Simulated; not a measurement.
# Emission and its phonon sideband, S = 18.4

A model of a colour centre with displaced harmonic modes; the modes are chosen for illustration and stand for no material. The left panel shows four vibrations and how strongly an electronic transition excites each, the right one the spectrum that follows at 0 K. The transition without any vibration lies at 1.675 eV (dashed).

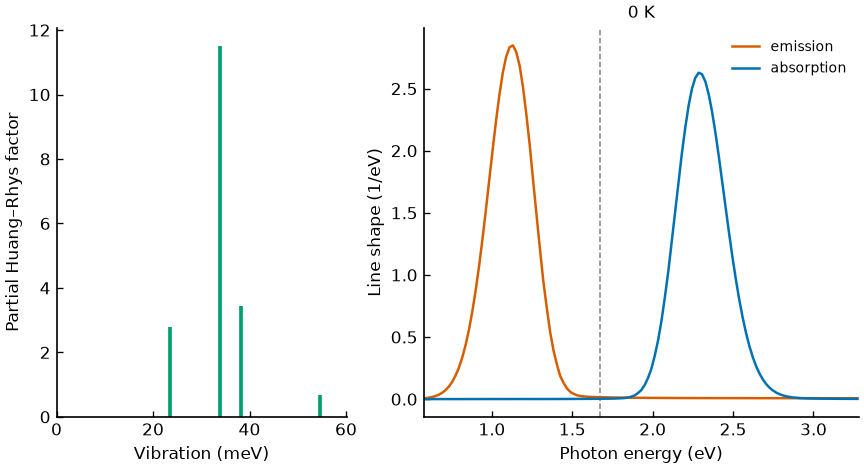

The Huang–Rhys factors add up to 18.43, the mean number of quanta that the transition leaves behind at low temperature. The mode at 33.9 meV carries the largest part of the relaxation energy, which is 0.62 eV in all. At absolute zero the zero-phonon line has a share exp(−18.43) = 9.9 × 10⁻⁹ of the line shape, before the factor of the photon energy that emission and absorption add, so the spectrum is all sideband. Emission peaks at 1.131 eV and absorption at 2.286 eV, on either side of the zero-phonon line.

Values given without a source come from calculations.

The run (sum-sidebands (post-processing)) took 1.4 s on 1 thread of Arm Neoverse N1, shared host.
